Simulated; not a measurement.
## Electronic structure of H$_{2}$OSi···NH$_{3}$ in real space

The calculation's input:

```
crystal:
  periodic: [false, false, false]
  atoms:
    - { symbol: Si, position_ang: [0.094972, -0.065064, -0.908742] }
    - { symbol: "N", position_ang: [1.37996, -0.071617, 1.815508] }
    - { symbol: H, position_ang: [0.602112, -0.748062, 1.851969] }
    - { symbol: H, position_ang: [0.980937, 0.865242, 1.658601] }
    - { symbol: H, position_ang: [1.959207, -0.29899, 0.977959] }
    - { symbol: O, position_ang: [-0.724215, 1.39638, -0.570388] }
    - { symbol: H, position_ang: [-1.556977, 1.297925, -0.071666] }
    - { symbol: H, position_ang: [-0.915096, -1.056214, -0.22224] }
basis:
  gaussian: { orbitals: def2-SVP }
hamiltonian:
  xc: revpbe
  dispersion: d4
relax:
  f_tol: 0.03
  max_steps: 50
output:
  orbitals: {}
```

Launched as:

```sh
dft run input.yaml --threads 1 --pin off --max-ram 2048MiB --backend cpu --events-out ev --progress --plain --runs-dir out
```

The fields are those of the run's last geometry, not of the input's.

All numbers below come from an electronic-structure code, RKS revPBE-D4/def2-SVP.

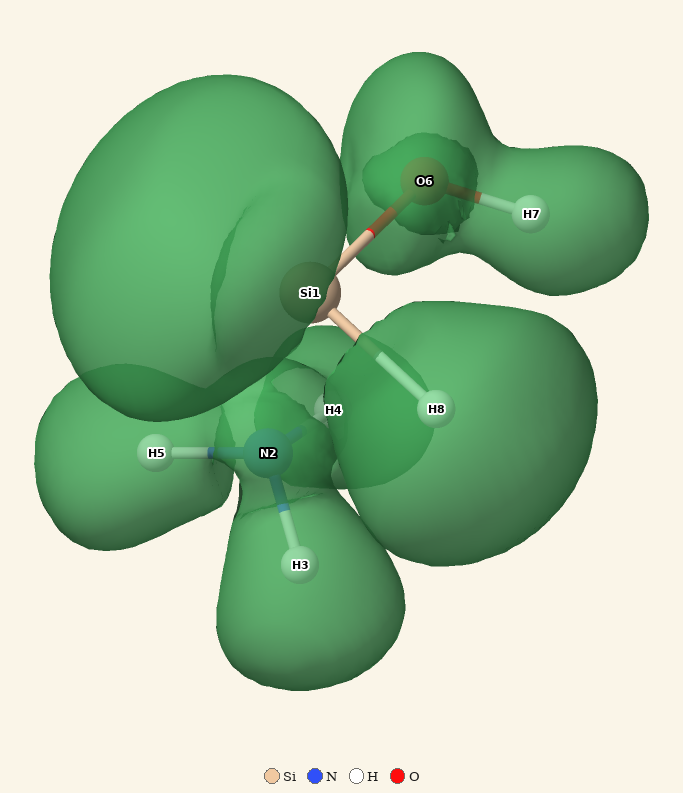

Figure 1. Isosurface of the ELF at 0.75 (green), seen at an oblique angle. Core shells and regions of very low density are left out.

**What do the ELF domains correspond to?**

At this value the surface marks out one region around a hydrogen nucleus, one lobe on Si, pointing away from the bonds (lone pairs), one joined region spread over several atoms (H, N), in which their bonds and any lone pairs are merged and one joined region spread over several atoms (H, O), in which their bonds and any lone pairs are merged.


Si1···N2 (2.17 Å): the ELF peaks at about 0.95 in the valence shell of N, 0.7 Å from its nucleus, and is about 0.70 at the midpoint. Si–O (1.74 Å): the ELF peaks at about 0.85 between the atoms (a polar covalent bond).

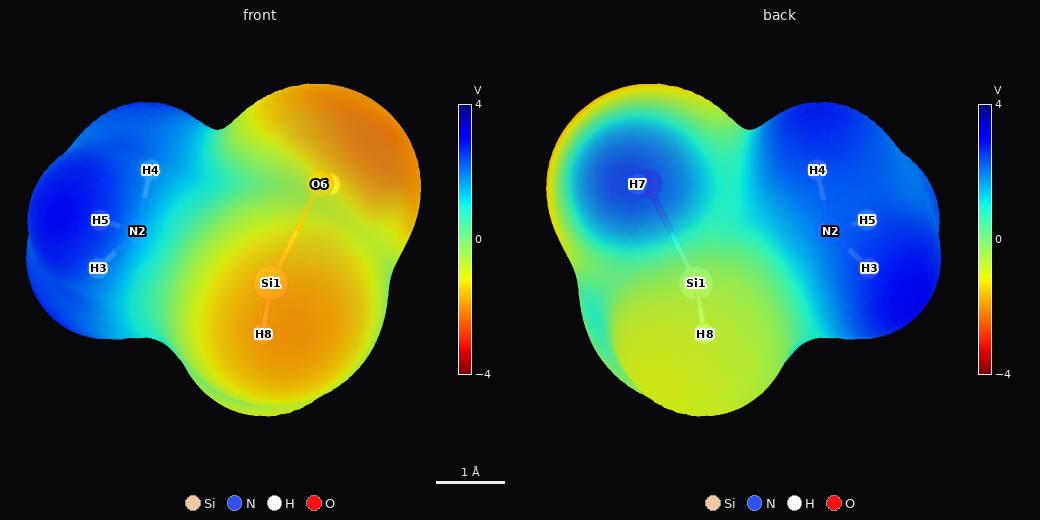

Figure 2. The molecular electrostatic potential painted on the density surface at 0.004 e/bohr³, seen from the front and from behind; the colour scale runs from red (negative) to blue (positive).

**Which sites attract a positive test charge, and which a negative one?**

A positive charge is drawn to the negative regions and a negative charge to the positive ones. The most negative region (about −2.3 V) lies over O6, the most positive (about +3.0 V) over H3 and H5. O6 is a likely acceptor of a hydrogen bond.

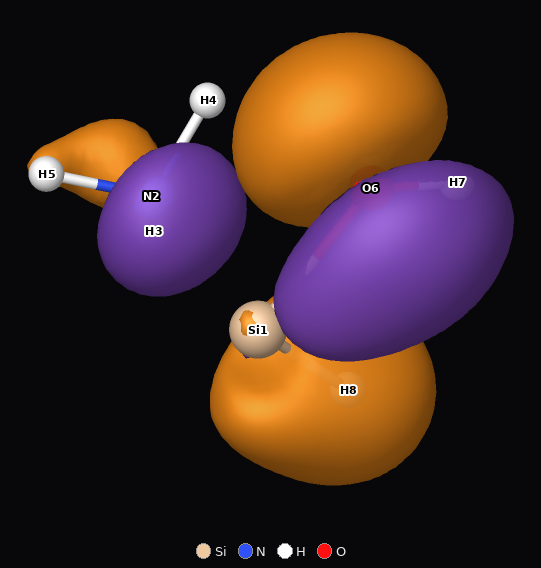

Figure 3. The HOMO−1 at ±0.1 Å⁻³ᐟ² (orange and purple are the two phases), seen at a tilt.

**Describe this orbital and give its energy.**

By Hirshfeld shares it lies mainly on O6 (about 65 %), H8 (about 10 %) and N2 (about 5 %). Its energy is −6.35 eV.

The revPBE-D4/def2-SVP relaxation behind this (8 atoms in its input) took 24 s on one thread of Intel Xeon Platinum 8488C (Sapphire Rapids), with a peak memory of 0.15 GiB. The host was shared, so the time is rough. The program was a development build.
